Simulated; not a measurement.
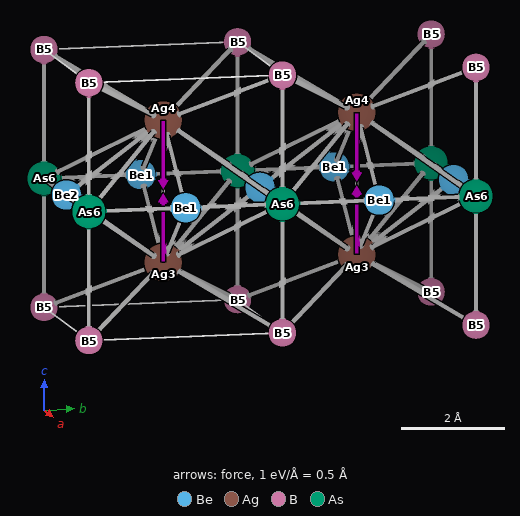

Starting geometry of solid Be2Ag2BAs (a generated structure, set up in P4/mmm) (coarse preliminary run) with the computed forces as purple arrows. The picture is a ball-and-stick view of the cell of the calculation, repeated 1 × 2 × 1 with one cell outlined, seen slightly off an axis.

All numbers below come from DFT PBE, scalar-relativistic, plane waves, PAW. Set-up: plane-wave cutoff 420 eV; k-point mesh 4 × 4 × 4; occupations gaussian; smearing width 0.1 eV; no spin polarisation; cell and atoms relaxed; force threshold 0.04 eV/Å; at most 70 steps.

**What follows when this structure is relaxed?**

It isn't relaxed: the largest force vector, on Ag atoms, is 2.84 eV/Å. The atoms end up moving mostly along the starting forces (cosine between the two patterns 1.00). The largest moves relative to the cell, 0.11 Å, are those of Ag3 and Ag4. Ag3 goes along +c. B and Be and As stay in place. The drawn cell changes as follows: a = b 3.867 → 4.408 Å (+14.0 %), c 5.093 → 5.145 Å (+1.0 %); the volume changes by +31.3 %. Among the contacts that change: Ag3–B5 2.963 → 3.364 Å, Ag3–As6 3.074 → 3.380 Å, Be1–As6 1.933 → 2.204 Å, Ag3–Ag4 2.282 → 2.529 Å. Bond angles that change, for instance: Ag3–Be2–Ag3 108.0° → 118.6°, Be1–Ag3–Be1 108.0° → 118.6°, Ag3–Be2–Ag4 72.0° → 61.4°. The space group stays P4/mmm (No. 123). After 7 accepted moves (9 points after the start) the energy has fallen by 404 meV per atom. The largest force component goes from 2.8 to 0.0004 eV/Å. Pressure: 33.55 GPa at the start and 0.00 GPa at the end. The SCF was repeated twice at an unchanged geometry on a basis and grid sized afresh for the cell, which shifted the energy by 6.3 meV per atom at most. Cost: 31 s on 1 thread of Arm Neoverse V2, with other jobs on the host, peak memory 0.39 GiB.

Limits of the set-up: the k-point mesh may be coarse for a cell with partly filled bands.
